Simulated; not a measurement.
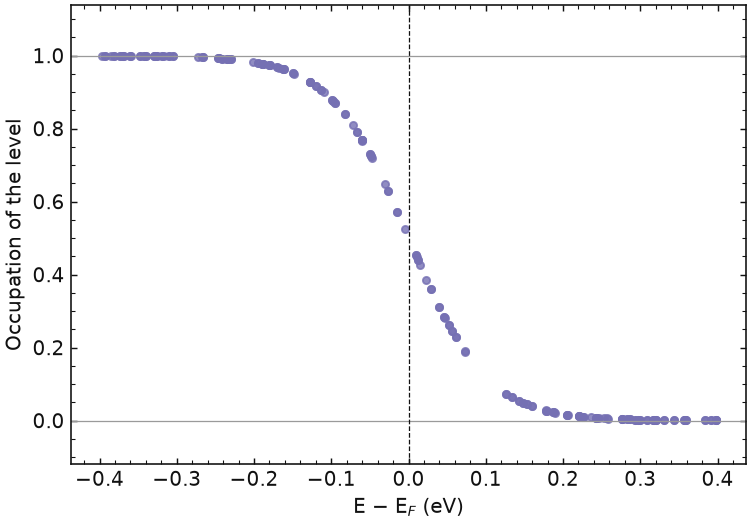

Occupations of the one-electron levels of the k mesh against their energy, from a run on Cd, space group P2_1/m (No. 11), 2 atoms in the cell, with the program.

Q: Which smearing scheme was used (Fermi-Dirac, Gaussian, Methfessel-Paxton or cold), and about what width?

A: Fermi-Dirac smearing with a width of 0.05 eV. The occupations stay between 0 and 1 and have long exponential tails; the slope at the Fermi level is 1/(4 × width).

Time and hardware: the run behind this (2 atoms in its input) took 35 s (wall time) on one thread of Intel Xeon 6975P-C (Granite Rapids). The host was shared, and the program was a development build.
